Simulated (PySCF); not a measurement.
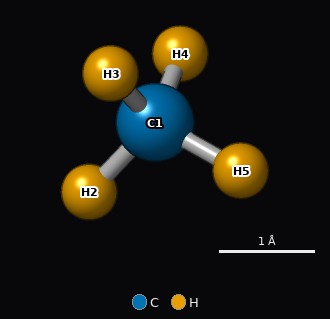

Figure 1. The structure (ball-and-stick view, seen at an oblique angle; atoms are numbered from 1 in the order of the input). Bond lengths as drawn: C–H 1.09 Å.

**Single-point calculation of CH4**

CH4, computed with RKS PBE-D4/def2-TZVPP, density fitting (PySCF 2.14.0).

The geometry comes from this level: PBE0-D4/def2-TZVP.

**Input**
```python
import json, numpy as np
from pyscf import gto, scf, dft, mp, cc
EV, BOHR = 27.211386245988, 0.529177210903
mol = gto.M(atom="""
C 0.866939 0.718084 0.677892
H 0.579587 -0.325228 0.551767
H 0.016721 1.286178 1.054144
H 1.181002 1.127000 -0.281984
H 1.690726 0.784332 1.387835
""", basis="def2-tzvpp", charge=0, spin=0, max_memory=8670, verbose=0)
def mean_field(mol, dm=None):
    mf = dft.RKS(mol, xc="pbe").density_fit()
    mf.conv_tol = 1e-9; mf.grids.level = 4
    mf.kernel(dm0=dm)
    if not mf.converged: mf = mf.newton().run(mf.mo_coeff, mf.mo_occ)
    assert mf.converged
    return mf
def d4(mol):
    from pyscf.dispersion.dftd4 import DFTD4Dispersion
    real = gto.M(atom=[(mol.atom_pure_symbol(i), mol.atom_coord(i)) for i in range(5)], unit='B', charge=mol.charge, spin=None, basis='def2-svp', verbose=0)
    r = DFTD4Dispersion(real, xc="pbe", atm=True).get_dispersion(grad=True); return r["energy"], r["gradient"]
def energy_and_gradient(mol, dm=None):
    mf = mean_field(mol, dm); e, g = d4(mol)
    return mf, (mf.e_tot + e) * EV, (mf.nuc_grad_method().kernel()[:5] + g) * EV / BOHR
out = {}
mf = mean_field(mol); e = d4(mol)[0]
out.update(energy=(mf.e_tot + e) * EV, converged=True, dispersion=e * EV)
out['s2'] = mf.spin_square()[0]; out['nelec'] = mol.nelec
print(f"Total energy {out['energy']:.6f} eV, <S^2> {out['s2']:.4f}")
json.dump(out, open("out.json", "w"), default=float)
```

Machine: 4 threads of Arm Neoverse V2, 23 GiB of memory available, shared host.

Launched with:
```bash
OMP_NUM_THREADS=4 python run.py
```

**What the program printed**
```
Total energy -1101.116153 eV, <S^2> 0.0000
```

**Key numbers**

```csv
quantity,value
outcome,converged
total energy,−1101.1162 eV
dispersion energy,−0.0238 eV
wall time,1.6 s (CPU time 3.6 s)
peak memory,0.34 GiB
```
